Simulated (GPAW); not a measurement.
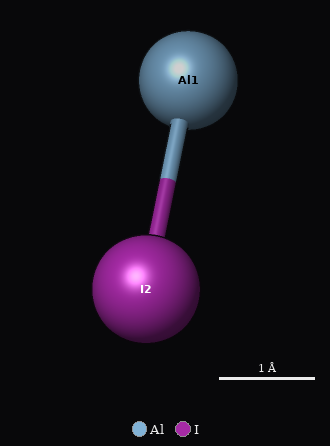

The structure (ball-and-stick view, seen at an oblique angle; atoms are numbered from 1 in the order of the input). Sticks mark near contacts. Bond lengths as drawn: Al–I 2.56 Å.

Frequency calculation, with input and output: AlI

The run: frequency calculation of AlI (iodoaluminum), SMILES [Al][I]. Method and program: WC/real-space grid, scalar-relativistic datasets (GPAW 26.7.0).

The geometry was optimised with WC/fd.

Input file (run.py):
```python
from ase.io import read
from ase.thermochemistry import IdealGasThermo
from ase.vibrations import Vibrations
from gpaw import GPAW, setup_paths
from gpaw.atom.configurations import parameters
from gpaw.atom.generator import Generator

system = read("relaxed.xyz")

for symbol in ["Al", "I"]:
    Generator(symbol, xcname="WC", scalarrel=True, nofiles=True, txt=None).run(**parameters[symbol])
setup_paths.insert(0, ".")

calc = GPAW(mode="fd",
            h=0.18,
            xc="WC",
            convergence={"density": 1e-05},
            maxiter=100,
            poissonsolver={"name": "MomentCorrectionPoissonSolver", "poissonsolver": "fast", "moment_corrections": 9},
            symmetry="off",
            txt="run.txt")
system.calc = calc

energy = system.get_potential_energy()
vib = Vibrations(system, delta=0.01, nfree=4)
vib.run()
vib.summary()
freqs = vib.get_frequencies()
zpe = vib.get_zero_point_energy()

thermo = IdealGasThermo(vib_energies=vib.get_energies(), potentialenergy=energy, atoms=system, geometry="linear",
                        symmetrynumber=1, spin=0.0, ignore_imag_modes=True)
H = thermo.get_enthalpy(298.15, verbose=False)
S = thermo.get_entropy(298.15, 101325.0, verbose=False)
G = thermo.get_gibbs_energy(temperature=298.15, pressure=101325.0)
```

File relaxed.xyz:
```
2
Lattice="9.0 0.0 0.0 0.0 9.0 0.0 0.0 0.0 11.537102035289175" Properties=species:S:1:pos:R:3:magmoms:R:1:forces:R:3 free_energy=-4.622269280563366 energy=-4.622269280563366 dipole="7.726140871512848e-06 7.726140961753573e-06 -0.3645430478343035" magmom=0.0 pbc="F F F"
Al       4.50000000       4.50000000       4.48942547       0.00000000       0.00000000      -0.00000000       0.01628997
I        4.50000000       4.50000000       7.04935185       0.00000000       0.00000000      -0.00000000       0.02501031
```

Hardware: 1 thread of Arm Neoverse V2, 24 GiB of memory available, shared host.

Command:
```bash
python3 run.py
```

The program's output:
```
---------------------
  #    meV     cm^-1
---------------------
  0    8.4i     68.0i
  1    8.3i     67.3i
  2    5.9i     47.8i
  3    4.5i     36.0i
  4    4.4i     35.6i
  5   38.2     308.3
---------------------
Zero-point energy: 0.019 eV
Enthalpy components at T = 298.15 K:
===============================
Enthalpy components at T = 298.15 K:
===============================
E_pot                 -4.622 eV
E_ZPE                  0.019 eV
Cv_trans (0->T)        0.039 eV
Cv_rot (0->T)          0.026 eV
Cv_vib (0->T)          0.011 eV
-------------------------------
U                     -4.528 eV
===============================
(C_v -> C_p)           0.026 eV
-------------------------------
H                     -4.502 eV
===============================

Entropy components at T = 298.15 K and P = 101325.0 Pa:
=================================================
{"":15s}{"S":13s}     {"T*S:13s}
S_trans (1 bar)    0.0017792 eV/K        0.530 eV
S_rot              0.0007317 eV/K        0.218 eV
S_elec             0.0000000 eV/K        0.000 eV
S_vib              0.0000595 eV/K        0.018 eV
S (1 bar -> P)    -0.0000011 eV/K       -0.000 eV
-------------------------------------------------
S                  0.0025692 eV/K        0.766 eV
=================================================

Free energy components at T = 298.15 K and P = 101325.0 Pa:
=======================
    H         -4.502 eV
 -T*S         -0.766 eV
-----------------------
    G         -5.268 eV
=======================
```

Results in brief:

```json
{"quantity": "outcome", "value": "converged"}
{"quantity": "energy relative to the program's reference atoms", "value": "−4.6222 eV"}
{"quantity": "zero-point energy", "value": "0.000702 hartree"}
{"quantity": "wavenumbers, lowest and highest", "value": "308 cm⁻¹"}
{"quantity": "wall time", "value": "2.8 min"}
{"quantity": "peak memory", "value": "0.59 GiB"}
```

Remarks:

Further notes kept with the run: datasets made with stock radii, not tested.
